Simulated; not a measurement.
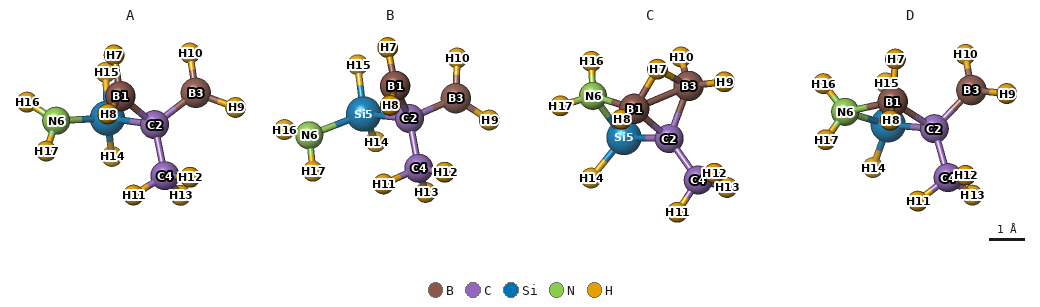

4 geometries from one relaxation of C₂H₁₁B₂NSi, in shuffled order. The picture is a ball-and-stick view, seen at a tilt.

The run was meant to prepare an end point of a later path (torsion) calculation, from a guessed geometry; whether the relaxed structure still is that end point isn't judged here.

Level of theory: RKS revPBE/def2-SVP. (no spin polarisation; force threshold 0.015 eV/Å; at most 40 steps)

Order the frames from highest to lowest energy.

Answer. B, A, D, C. They are steps 0, 11, 24, 39, at +1.808 eV, +0.962 eV, +0.553 eV relative to the last. The largest move after the best rigid fit is that of H16, 2.52 Å. By element the largest moves are H 2.52 Å, N 1.36 Å, B 1.08 Å, Si 0.73 Å, C 0.69 Å. Some distances before and after: B1–N6 3.466 → 1.644 Å, B3–H7 2.986 → 1.417 Å, B1–B3 2.571 → 1.873 Å, B1–Si5 2.846 → 2.408 Å. New bonds form, among them: B1–N6 (3.47 → 1.64 Å), B3–H7 (2.99 → 1.42 Å). Bond angles that change, for instance: B1–C2–B3 106.8° → 70.3°, C2–Si5–N6 111.1° → 84.9°, B1–C2–Si5 109.0° → 87.8°. Among other motions, torsion angles change about Si5–N6 by about 60°. The energy falls by 1.808 eV in 34 accepted moves (39 points after the start). Largest force component: 4.1 eV/Å at the start, 0.0089 eV/Å at the end. The line search rejected the trial steps at points 15, 17, 32, 33, 38 of the run, counted from 0.

Run time: the revPBE/def2-SVP relaxation behind this (17 atoms in its input) took 1.8 min of wall time on 2 threads of Intel Xeon Platinum 8488C (Sapphire Rapids), with a peak memory of 0.23 GiB. Command: `dft run input.yaml --threads 2 --pin off --max-ram 3072MiB --backend cpu --events-out ev --progress --plain --runs-dir out`. The host was shared, and the program was a development build.
